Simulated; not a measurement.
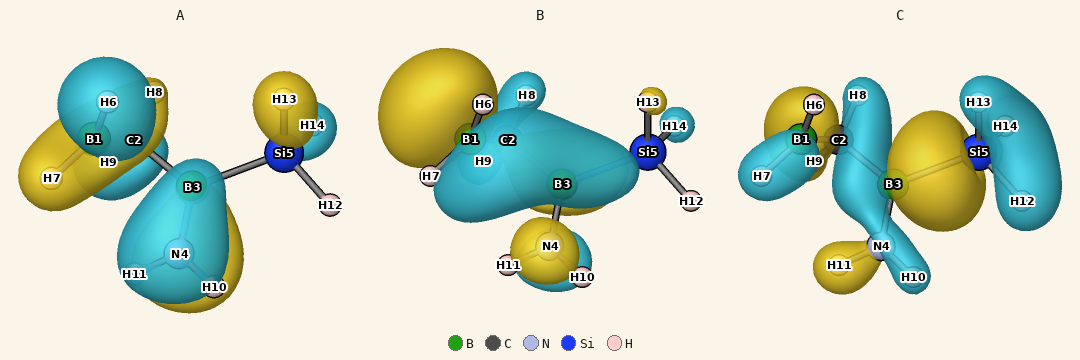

*CH9B2NSi (SMILES BCB(N)[SiH3]). Three frontier orbitals at ±0.08 Å⁻³ᐟ² (yellow and cyan are the two phases), in no order.*

Geometry: PBE0-D4/def2-TZVP.

Level of theory: RKS PBE0-D4/def2-TZVPP.

```yaml
atoms:
  - { symbol: B, position_ang: [-1.9130, -0.5322, 0.5018] }
  - { symbol: C, position_ang: [-0.8888, -0.9001, -0.5858] }
  - { symbol: B, position_ang: [0.4078, -0.1827, 0.0166] }
  - { symbol: N, position_ang: [0.9962, -0.6991, 1.1687] }
  - { symbol: Si, position_ang: [1.1739, 1.4880, -0.8258] }
  - { symbol: H, position_ang: [-2.4919, 0.5171, 0.4798] }
  - { symbol: H, position_ang: [-2.0841, -1.2520, 1.4465] }
  - { symbol: H, position_ang: [-1.1079, -0.4850, -1.5709] }
  - { symbol: H, position_ang: [-0.6869, -1.9732, -0.6523] }
  - { symbol: H, position_ang: [1.8164, -0.3027, 1.5957] }
  - { symbol: H, position_ang: [0.6494, -1.5166, 1.6472] }
  - { symbol: H, position_ang: [2.3335, 2.0363, -0.0605] }
  - { symbol: H, position_ang: [0.1409, 2.5594, -0.9170] }
  - { symbol: H, position_ang: [1.6417, 1.2136, -2.2153] }
```

### Order the three orbitals by energy and name them.

A is the HOMO−1 (−8.61 eV). By Hirshfeld shares it lies mainly on N4 (about 40 %), B1 (about 10 %), C2 (about 10 %), B3 (about 10 %) and H6 (about 10 %). C is the HOMO (−7.72 eV). By Hirshfeld shares it lies mainly on Si5 (about 30 %), B3 (about 25 %), C2 (about 15 %) and B1 (about 5 %). B is the LUMO (−1.42 eV). It lies mainly on B1 (about 40 %), B3 (about 15 %), C2 (about 10 %) and N4 (about 10 %).

### What is the HOMO–LUMO gap?

6.30 eV between the orbital energies.

The PBE0-D4/def2-TZVPP single point behind this (14 atoms in its input) took 2.4 s of wall time on 4 threads of Intel Xeon Platinum 8581C. The command was `dft run in.yaml --threads 4 --pin off --events-out ev --progress --plain --max-ram 10444MiB`. The host was shared, and the program was a development build.
